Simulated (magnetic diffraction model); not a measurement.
# What magnetic order adds to the neutron pattern of InGaFeS₄

A calculated neutron powder pattern of InGaFeS₄, trigonal, space group R3m (No. 160); a = 4.134 Å and c = 29.641 Å, at a wavelength of 1.8 Å. The crystal is hypothetical, and its magnetic structure is assumed: collinear order with propagation vector (0, 0, 3/2), moments of 3.82 μ_B on Fe along a; form factor of Fe²⁺. The upper panel has the moments disordered and leaves out their diffuse scattering.

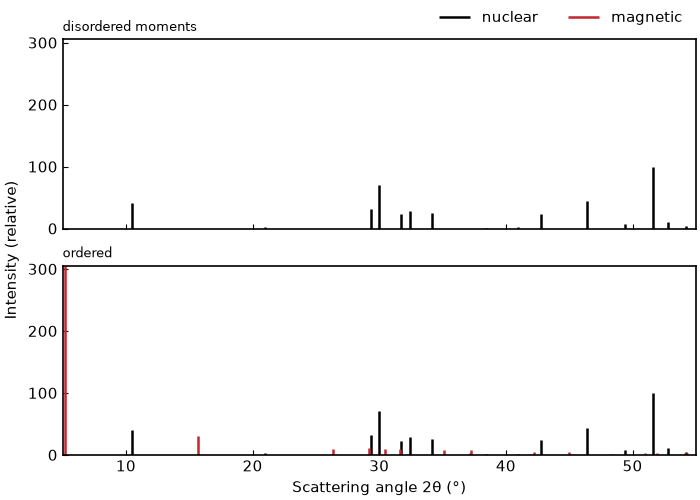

## Read from the plot

1. Which lines in this range appear only when the moments order?
2. What do their positions say of the magnetic unit cell?

## Answers

1. 0 0 3/2 at 5.2°, 0 0 9/2 at 15.7°, 0 0 15/2 at 26.3° and 1 0 5/2 at 30.4°, and 12 others that are weaker or lie close to nuclear lines.
2. Their indices aren't whole numbers, so the magnetic cell is larger than the crystal's. Each is a point of the crystal's reciprocal lattice plus or minus (0, 0, 3/2).
